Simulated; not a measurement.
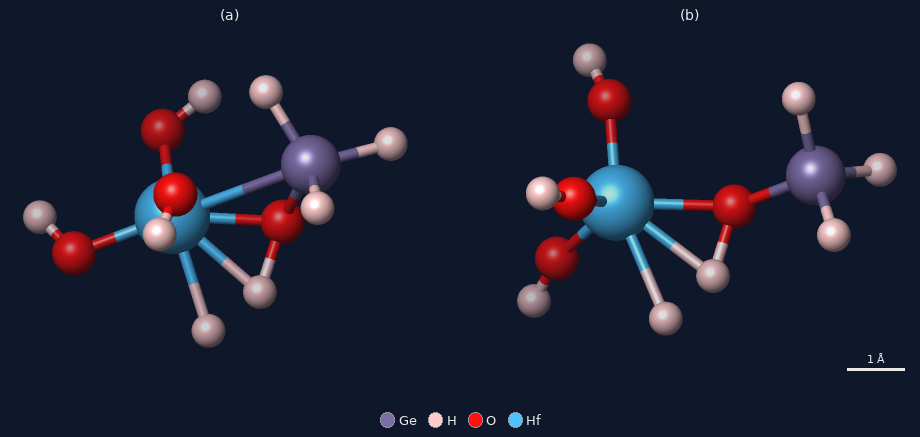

The structure of HfGeH8O4 before (left) and after (right) a constrained relaxation, at one scale.

The picture is a ball-and-stick view, seen at a tilt.

The reaction that was planned forms Ge1–O4, H2–H3 and breaks Ge1–H2, H3–O4 (atoms numbered from 1 in input order).

All numbers below come from RKS PBE0-D4/def2-SVP. Settings: held fixed: the distance between atoms 1 (Ge) and 4 (O), the distance between atoms 2 (H) and 3 (H), the distance between atoms 1 (Ge) and 2 (H), the distance between atoms 3 (H) and 4 (O), counting from 1; force threshold 0.04 eV/Å; at most 150 steps.

Summarise the run.

Answer. After 17 accepted moves (19 points after the start) the energy has fallen by 1.805 eV. Largest force component left free by the constraints: 3 eV/Å at the start, 0.031 eV/Å at the end. The line search rejected the trial steps at points 9, 15 of the run, counted from 0. An H atom moves most after the best rigid fit: 1.86 Å. By element the largest moves are H 1.86 Å, O 1.10 Å, Ge 0.84 Å, Hf 0.42 Å. Near-neighbour distances that change, for instance: Ge–O 2.532 → 4.401 Å, H–Hf 3.053 → 4.029 Å, Ge–Hf 2.922 → 3.680 Å, H–Hf 2.136 → 2.290 Å. Bond angles that change, for instance: Hf–O–H 116.8° → 167.1°, Hf–O–H 113.0° → 158.4°, Hf–O–H 113.4° → 157.2°.

Run time: the PBE0-D4/def2-SVP run behind this (14 atoms in its input) needed 29 s of wall time on one NVIDIA H100 GPU, with 4 threads of AMD EPYC 7R13. Command: `dft run in.yaml --threads 4 --pin off --events-out ev --progress --plain --max-ram 46080MiB --backend cuda --devices 0, --max-vram 37GiB`. The host and GPU were shared, and the program was a development build.
